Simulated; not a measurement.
# 1T-PbBrI monolayer: gap against applied field, fitted and tested on a withheld row

System: 1T-PbBrI monolayer, 1 I, 1 Pb and 1 Br in the cell. Cell as run: a = 4.473, b = 4.473, c = 21.602 Å, angles 90.0, 90.0, 120.0°, 3 atoms. From the study “1T-PbBrI monolayer in a perpendicular field”.

Method: plane-wave DFT, PBE-D3(BJ), built-in PAW; response to a field along the normal, atoms held. The program's warnings: xc potential rough in thin density. Semilocal functionals give gaps that are too small, and excitons are not included. The field series itself is without spin-orbit coupling.

The smaller of the gaps on the path and on the k-mesh, counted as 0 under 0.03 eV.

Computed values, one withheld:

```tsv
applied field (V/Å)	gap (eV)
-0.2	2.7498
-0.1	?
0	2.7596
0.1	2.7634
0.2	2.7665
0.35	2.7696
```

What gap should the row at applied field = -0.1 V/Å hold? Fit a suitable law to the other rows.

**Law.** A field shifts band edges to first order where they sit on different layers and to second order through mixing, so the gap is fitted as a parabola in the field. In symbols, E_g = c0 + c1 F + c2 F², with gap in eV.

**Fit.** Least squares on 5 rows gives c0 = 2.75962, c1 = 0.041663 and c2 = -0.037457.

```tsv
applied field (V/Å)	computed	fit	computed − fit
-0.2	2.7498	2.74979	0.00001
0	2.7596	2.75962	-0.00002
0.1	2.7634	2.76341	-0.00001
0.2	2.7665	2.76645	0.00005
0.35	2.7696	2.76961	-0.00001
```

The linear term is 0.0417 eV per V/Å and the quadratic one -0.0375 eV per (V/Å)².

**Prediction.** At applied field = -0.1 V/Å the law predicts 2.75508 eV. The computed value is 2.7551 eV, within one unit of its last digit of the prediction. The row lies between fitted rows, so this is an interpolation. The miss is of the size of the rounding of the printed values.

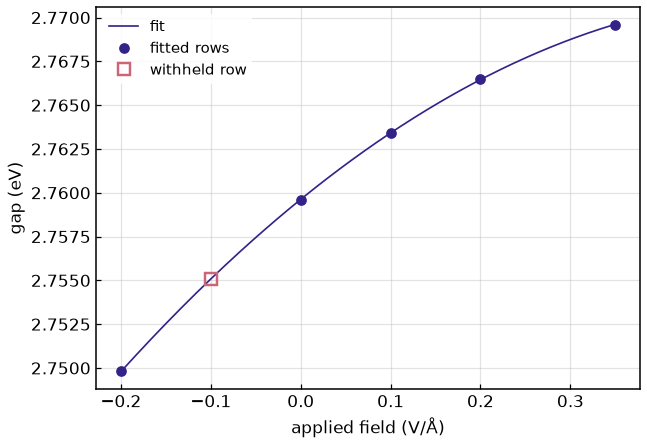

The rows, the fitted law and the withheld row.

Measured cost of this study's runs, whether or not they are used above (PBE-D3(BJ), PbIBr, 3 atoms, k-mesh 12×12×1, cutoff 420 eV), all on 4 threads of AMD EPYC 7R43 (Zen 3), shared host:

| run | runs | wall time |
| --- | --- | --- |
| SCF, bands and DOS | 2 | 11 s each |
| SCF and bands | 4 | 7.3 to 8 s each |

[Logs are printed without paths, hosts, clocks, repeated set-up lines and the standing remarks that a program may print on its own settings, such as how far it seeks lower states.]

[Hosts, paths, dates, database ids (printed as entryN), source tags and the programs' standing remarks are cut or masked in the printed files.]

[Maps of the electrostatic potential energy from the program leave out the sawtooth potential of an applied field or a dipole correction, so their vacuum need not be flat; planar profiles and work functions include it.]
